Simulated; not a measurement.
# Electron bands of WSeS

A single layer of WSeS with a hexagonal cell, 3.3 Å from its lowest to its highest nuclei, a = 3.221 Å in the plane. The bands below were computed with PBE (a plane-wave cutoff of 420 eV and 9 × 9 × 1 k-points). Dots are the computed points. Zero is the top of the valence band.

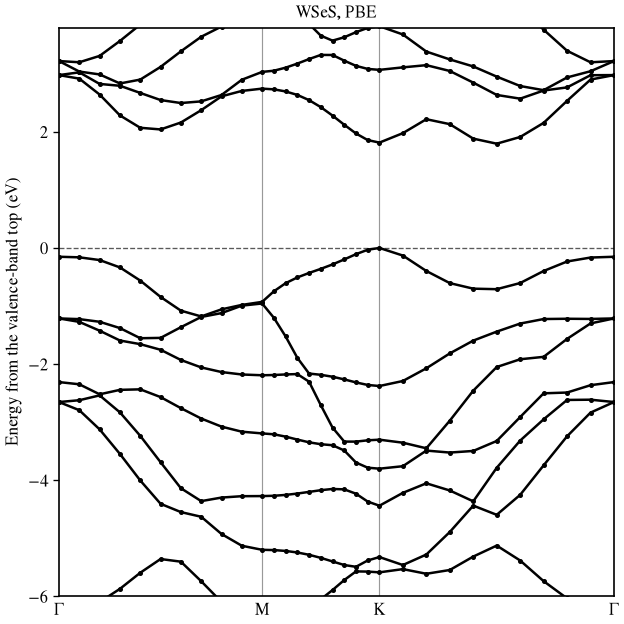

On the lines shown, the highest filled state is at K, the lowest empty one between K and Γ (about 50 % of the way from K). That makes an indirect gap of 1.79 eV. Vertical transitions start at 1.81 eV, at K. PBE as a rule gives too small a gap, so the measured one is probably larger. Spin–orbit coupling is left out.

Cost of the run (SCF and bands, PBE, WSeS, 3 atoms, k-mesh 9×9×1, cutoff 420 eV): 4.7 s of wall time on 4 threads of Arm Neoverse V2, shared host.
